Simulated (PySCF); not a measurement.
**B₂H₈Si₂: density, localisation and related maps**

Input file:

```
{"job": {"kind": "nmr", "xc": "PBE0", "basis": "pcSseg-2"}, "charge": 0, "multiplicity": 1}
Si     1.777931    -0.493722    -0.296825
B     -0.015884     0.298539     0.180507
Si    -1.637128    -0.681445    -0.516563
B     -0.152267     1.635393     1.075439
H      1.894535    -0.540845    -1.790006
H      1.835011    -1.899239     0.220355
H      2.958133     0.250386     0.240813
H     -1.610767    -2.083199     0.012307
H     -1.551141    -0.744345    -2.011446
H     -2.950292    -0.068025    -0.149252
H     -0.230963     1.576554     2.285347
H     -0.183683     2.743544     0.582896
```

Run with:

```sh
OMP_NUM_THREADS=1 python cluster_run.py task.json out
```

Geometry: PBE0-D3(BJ)/def2-SVP.

These are results of PBE0/pcSseg-2, SCF density, gas phase, non-relativistic in PySCF 2.14.0, not measurements.

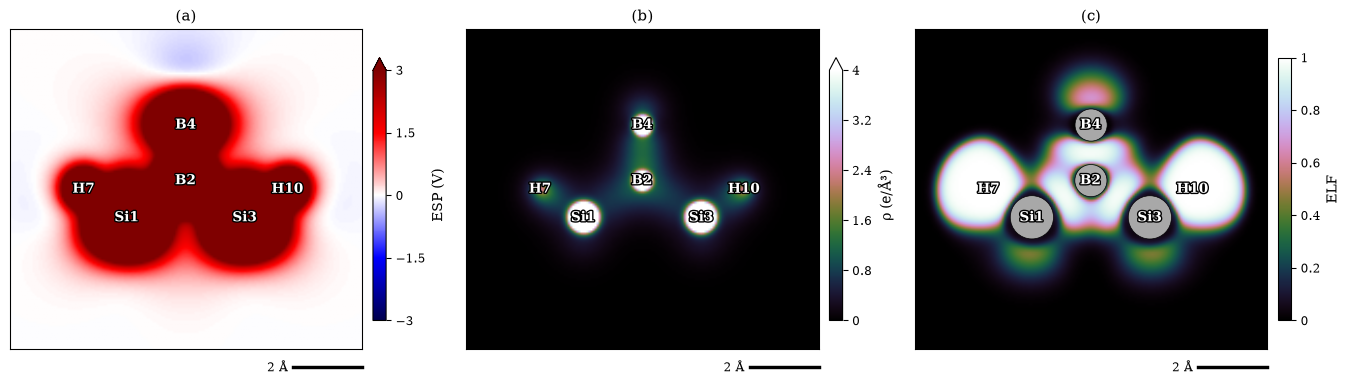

Figure 1. (a) molecular electrostatic potential; (b) electron density; (c) electron localisation function on the plane of atoms Si3, B2 and B4. Grey discs cover the atomic cores in the ELF map.

Question: What do the fields say about this system?

Answer: Atoms in the plane: Si, B and H. B–B (1.61 Å): the density is about 1.2 e/Å³ at the midpoint; the ELF peaks at about 1 between the atoms, as expected for a shared electron pair. Si–B (2.02 Å): the density is about 0.75 e/Å³ at the midpoint; the ELF peaks at about 1 between the atoms (a shared electron pair). Si–H (1.50 Å): ρ is about 0.8 e/Å³ halfway; the ELF climbs to about 1 towards the hydrogen, as it does in any bond to H. In this plane, outside the dense part of the molecule, the potential is most negative (−0.3 V) near H12, which lies off the plane.

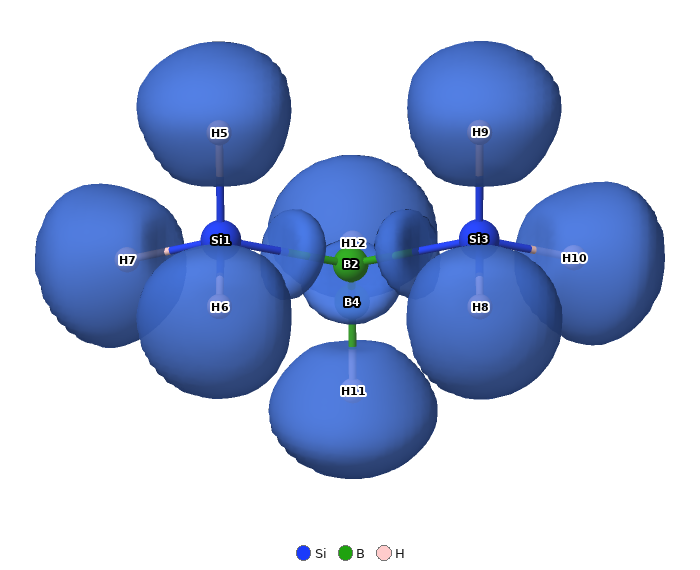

Figure 2. Isosurface of the ELF at 0.9 (blue), seen from one side. Only the valence region is drawn (cores and ρ < 0.01 e/Å³ removed).

Question: Where are the electrons localised?

Answer: At this value the surface marks out one region between bonded B–B atoms (shared pairs), two regions between bonded B–Si atoms (shared pairs) and eight regions around hydrogen nuclei.

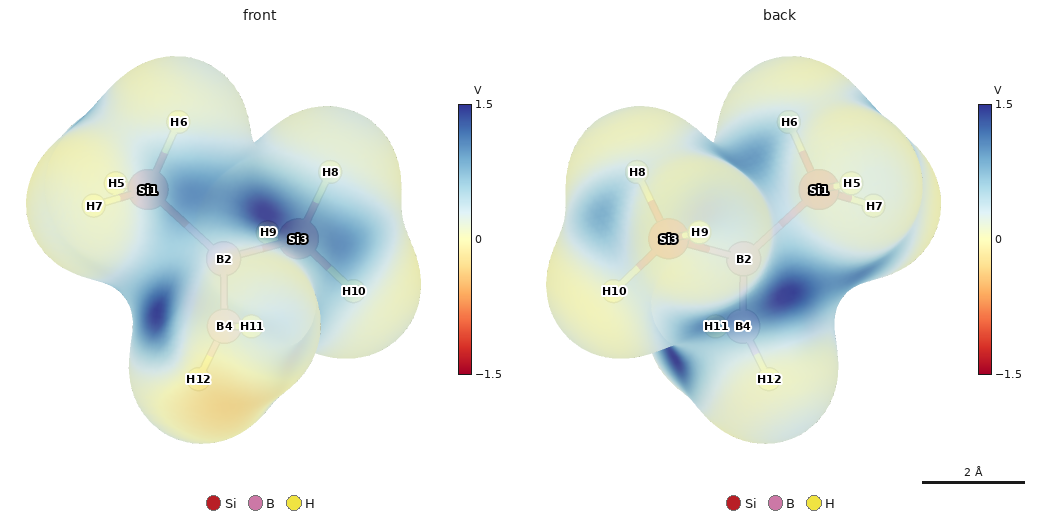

Figure 3. The molecular electrostatic potential painted on the density surface at 0.002 e/bohr³, seen from the front and from behind; the colour scale runs from red (negative) to blue (positive).

Question: Which sites attract a positive test charge, and which a negative one?

Answer: A positive charge is drawn to the negative regions and a negative charge to the positive ones. The most negative region (about −0.3 V) lies over H12, the most positive (about +1.5 V) over B2 and B4.

The PBE0/pcSseg-2 NMR shielding run behind this (12 atoms in its input) took 35 s on one thread of Arm Neoverse V1, with a peak memory of 1 GiB. The host was shared with other jobs.
